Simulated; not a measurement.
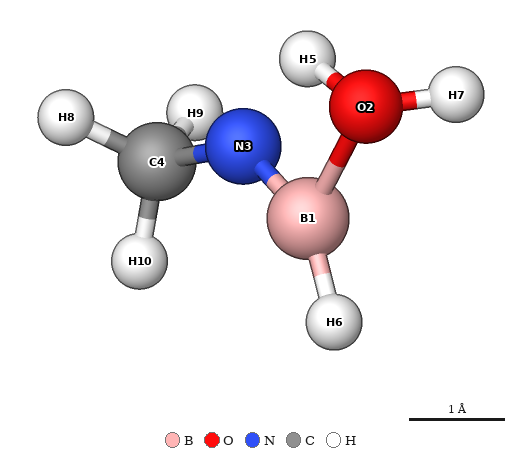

This is the input geometry for a constrained relaxation of CH₆BNO. A ball-and-stick model, seen from a free direction.

The reaction that was planned forms O2–H5 and breaks B1–O2, N3–H5 (atoms numbered from 1 in input order).

These are results of RKS PBE0-D4/def2-SVP, not measurements.

The input:
```yaml
crystal:
  periodic: [false, false, false]
  atoms:
    - {symbol: B, position_ang: [-0.522000, 0.487100, -0.845700]}
    - {symbol: O, position_ang: [0.563300, 0.218100, -1.979600]}
    - {symbol: N, position_ang: [0.097900, -0.153600, 0.142700]}
    - {symbol: C, position_ang: [-0.138400, -0.512400, 1.504200]}
    - {symbol: H, position_ang: [0.961300, -0.278800, -1.065200]}
    - {symbol: H, position_ang: [-1.466400, 1.100200, -1.137700]}
    - {symbol: H, position_ang: [1.059200, 0.998800, -2.247100]}
    - {symbol: H, position_ang: [-0.140300, -1.603600, 1.600400]}
    - {symbol: H, position_ang: [0.674400, -0.125100, 2.129200]}
    - {symbol: H, position_ang: [-1.089000, -0.130800, 1.898600]}
basis:
  gaussian: {orbitals: def2-SVP}
hamiltonian: {xc: pbe0, dispersion: d4}
relax: {f_tol: 0.04, max_steps: 150, escape_saddle: false, constraints: [{distance: [1, 4]}, {distance: [0, 1]}, {distance: [2, 4]}]}
```

Run as
```bash
dft run in.yaml --threads 4 --pin off --events-out ev --progress --plain --max-ram 9574MiB
```

Where does the constrained relaxation end?

N3 moves most after the best rigid fit: 0.053 Å. Largest moves by element: N 0.053 Å, H 0.049 Å, B 0.031 Å, O 0.027 Å, C 0.011 Å. Some distances before and after: B1–H6 1.163 → 1.202 Å, C4–H8 1.095 → 1.105 Å, C4–H10 1.098 → 1.105 Å, B1–N3 1.331 → 1.337 Å. Bond angles that change, for instance: B1–N3–C4 138.8° → 135.7°. Over 6 geometry steps the energy falls by 0.96 kcal/mol. The largest force component left free by the constraints goes from 0.84 to 0.0075 eV/Å.

Final geometry:

```xyz
10

B    -0.4973    0.4701   -0.8375
O     0.5553    0.2150   -2.0049
N     0.1421   -0.1834    0.1378
C    -0.1341   -0.5129    1.4942
H     0.9825   -0.2567   -1.0904
H    -1.4821    1.1029   -1.1110
H     1.0363    1.0157   -2.2571
H    -0.1679   -1.6075    1.6413
H     0.6590   -0.1388    2.1665
H    -1.0936   -0.1045    1.8609
```

After the run, drawn alike:

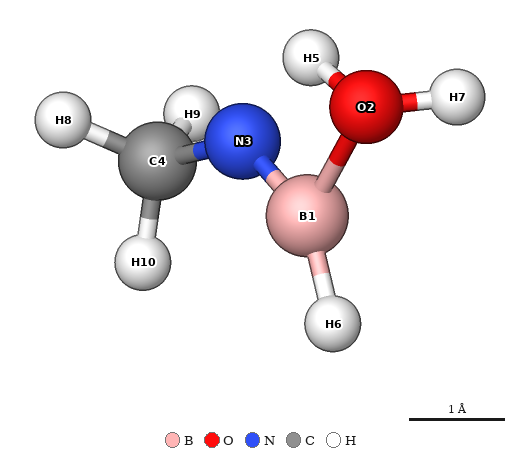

Run time: the PBE0-D4/def2-SVP run behind this (10 atoms in its input) took 43 s of wall time on 4 threads of Intel Xeon at 2.5 GHz. The host was shared with other jobs. The program was a development build.
